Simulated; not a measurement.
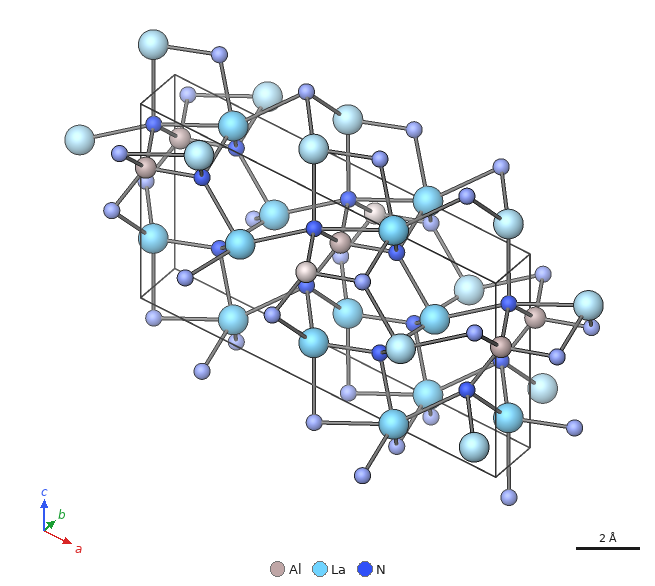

The image is a ball-and-stick drawing of a crystal, viewed slightly off an axis. The parallelepiped is the conventional unit cell. The bonded neighbours beyond the faces are included, in fainter colours.

La3AlN4, space group Cm (No. 8), a = 12.904 Å, b = 3.780 Å, c = 6.429 Å, α = 90.00°, β = 112.90°, γ = 90.00°. Source of the structure: a structure type filled with these elements by a generator (whether the compound takes this form wasn't checked). Earlier steps of the study, as a rule a relaxation of our own, may have changed the cell and positions, so they can lie some per cent off the listed ones. It was the input of a calculation with the program.

This one geometry was computed with an electronic-structure code (DFT, plane waves, PAW) at five levels of theory: HSE06, PBE, PBE0, PBE with spin-orbit coupling and r2SCAN. It was relaxed beforehand with r2SCAN.

**Which level gives the highest pressure at this volume, and what does that say about its equilibrium volume?**

Highest: PBE (1.1 GPa) and PBE with spin-orbit coupling (1.0 GPa), which points to the largest equilibrium volume. Lowest, with the smallest volume: HSE06 (-0.9 GPa) and PBE0 (-0.8 GPa). Levels within 0.5 GPa of each other can't be told apart.

**How does the band gap change with the level of theory?**

PBE with spin-orbit coupling: a gap of 0.53 eV, indirect; PBE: a gap of 0.56 eV, indirect; r2SCAN: a gap of 0.85 eV, indirect; HSE06: a gap of 1.44 eV, indirect; PBE0: a gap of 2.12 eV, indirect.

**Collect the results in a table.**

| level | cutoff (eV) | k-mesh of the run's cell | gap (eV) | pressure (GPa) |
| --- | --- | --- | --- | --- |
| HSE06 | 420 | 4×4×4 | 1.44 | -0.9 |
| PBE | 420 | 8×8×4 | 0.56 | 1.1 |
| PBE0 | 420 | 4×4×4 | 2.12 | -0.8 |
| PBE with spin-orbit coupling | 420 | 8×8×4 | 0.53 | 1.0 |
| r2SCAN | 500 | 8×8×4 | 0.85 | 0.0 |

Gaps are taken on the k-mesh, the band path or extra points of each run.

Timing: 5 timed runs behind this (inputs of 8 atoms) took 16 s to 3.9 min of wall time each (median 1.8 min), on 4 threads of Arm Neoverse V2. For example: PBE band structure, 16 s; r2SCAN single point, 30 s; HSE06 single point, 3.8 min; PBE0 single point, 3.9 min. Launch command: `dft run input.yaml --threads 4 --pin off --max-ram 6451MiB --backend cpu --events-out ev --progress --plain --runs-dir out`. The times give a sense of scale, and aren't a controlled comparison. The hosts were shared with other jobs. The program was a development build.
